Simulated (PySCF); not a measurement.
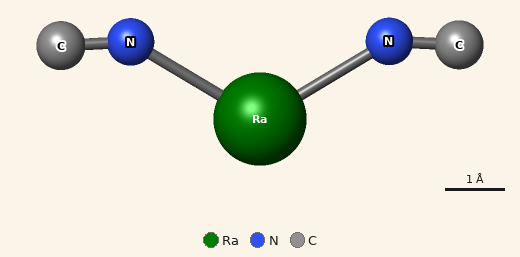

The structure (ball-and-stick view, seen on its broad side). Sticks mark near contacts. Bond lengths as drawn: C–N 1.19 Å and N–Ra 2.58 Å.

# Single-point calculation, with input and output: C2N2Ra

- system: C2N2Ra (Ra(NC)2)
- method: RKS B3LYP, Ra CRENBL with ECP78, N def2-SVP, C def2-SVP; non-relativistic Hamiltonian with a scalar-relativistic core potential; density fitting (PySCF 2.14.0)

It belongs to a series of runs on one base structure; here: singlet excitations, Tamm-Dancoff B3LYP.

**Input**
```python
mol = gto.M(atom='''
Ra    -0.95171     0.02252    -0.00000
N      0.36706    -0.00869     2.21391
C      0.30560    -0.00723     3.40652
N      0.36706    -0.00869    -2.21391
C      0.30560    -0.00723    -3.40652''',
    basis={'Ra': 'CRENBL', 'N': 'def2-SVP', 'C': 'def2-SVP'},
    ecp={'Ra': 'CRENBL'},
    charge=0, spin=0)
mf = dft.RKS(mol, xc='B3LYP')
mf.grids.atom_grid = (50, 194)  # f atoms: at least (60, 302), unpruned
mf = mf.density_fit()  # Ra AutoAux, N def2-universal-JKFIT, C def2-universal-JKFIT
mf.conv_tol = 1e-08; mf.max_cycle = 55
mf.kernel(dm0)
```

The script is an equivalent of the set-up of the self-consistent field. The run itself was carried out by a driver, which started from the orbitals of the step before it where there was one and computed the further properties.

Machine: 2 threads of Arm Neoverse V1, 24 GiB of memory available, shared host.

Launch command:
```bash
OMP_NUM_THREADS=2 python <driver script>
```

**Log**
```
init E= -209.673574872628
  HOMO = -0.25818118950571  LUMO = -0.0955963932096608  gap/eV = 4.42416
cycle= 1 E= -209.674590166431  delta_E= -0.00102  |g|= 0.0597  |ddm|= 0.676
  HOMO = -0.256602810138579  LUMO = -0.0960750693646411  gap/eV = 4.36818
cycle= 2 E= -209.6708426652  delta_E= 0.00375  |g|= 0.143  |ddm|= 0.263
  HOMO = -0.255173653742789  LUMO = -0.0971297347007631  gap/eV = 4.30059
cycle= 3 E= -209.675345240991  delta_E= -0.0045  |g|= 0.00925  |ddm|= 0.161
  HOMO = -0.256531768484697  LUMO = -0.0967146087054722  gap/eV = 4.34885
cycle= 4 E= -209.675372167384  delta_E= -2.69e-05  |g|= 0.000818  |ddm|= 0.0251
  HOMO = -0.256412680696526  LUMO = -0.0966377062982868  gap/eV = 4.34770
cycle= 5 E= -209.675372365117  delta_E= -1.98e-07  |g|= 0.000142  |ddm|= 0.00266
  HOMO = -0.25642284464757  LUMO = -0.0966501336370769  gap/eV = 4.34764
cycle= 6 E= -209.675372371537  delta_E= -6.42e-09  |g|= 2.31e-05  |ddm|= 0.000535
  HOMO = -0.256418071147983  LUMO = -0.0966525996231482  gap/eV = 4.34744
```

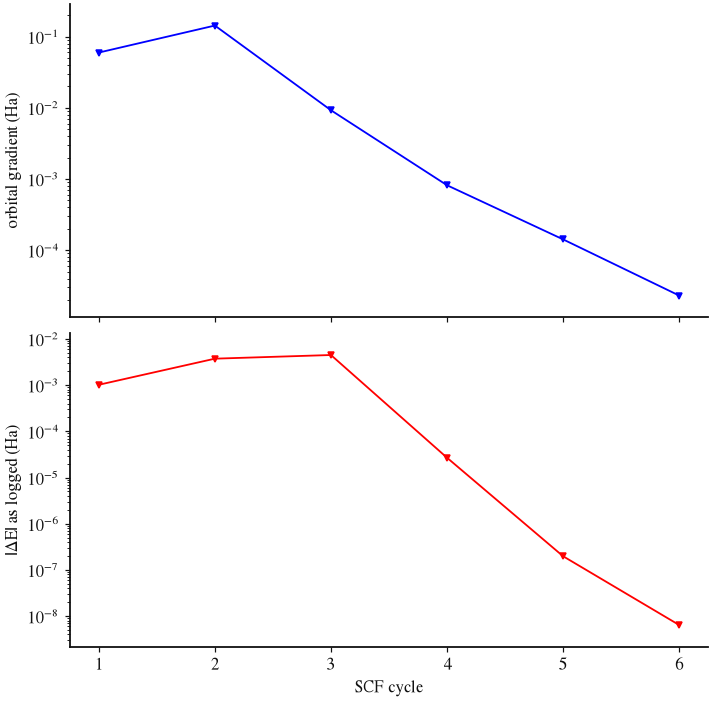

Convergence of the self-consistent field: orbital gradient and size of the energy change against the SCF cycle. The residual comes down, with one marked jump up, by a factor of about 2.5, at step 2.

```
Extra cycle  E= -209.675372371483  delta_E= 5.47e-11  |g|= 3.07e-05  |ddm|= 8.48e-05
converged SCF energy = -209.675372371483
```

**Results in brief**

```csv
quantity,value
outcome,converged
total energy,−209.675372 hartree
HOMO,−6.98 eV
LUMO,−2.63 eV
dipole moment,8.45 D
wall time,14 s (CPU time 27 s)
peak memory,1.8 GiB
```
